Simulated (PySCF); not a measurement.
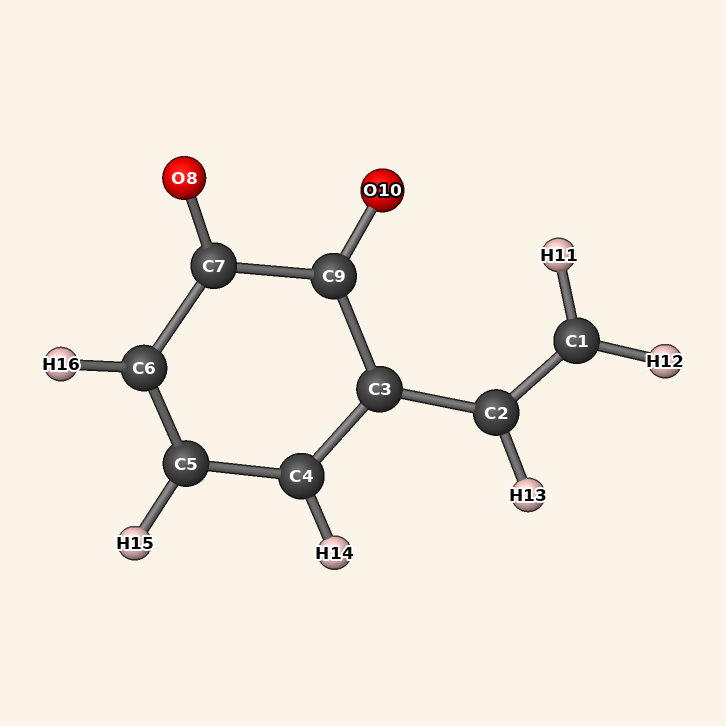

The questions are on isotropic NMR shieldings of the H atoms. Geometry: a frame of a GFN2-xTB molecular-dynamics simulation, not a minimum. Properties computed with GIAO PBE0/pcSseg-1 NMR shielding, non-relativistic, gas phase (PySCF 2.14.0).

List the isotropic NMR shieldings of the H atoms.

```tsv
atom	σ (ppm)
H11	24.95
H12	25.13
H13	25.00
H14	25.36
H15	23.56
H16	24.92
```

Cost: the PBE0/pcSseg-1 NMR shielding run behind this (16 atoms in its input) needed 87 s of wall time on one thread (processor not recorded).
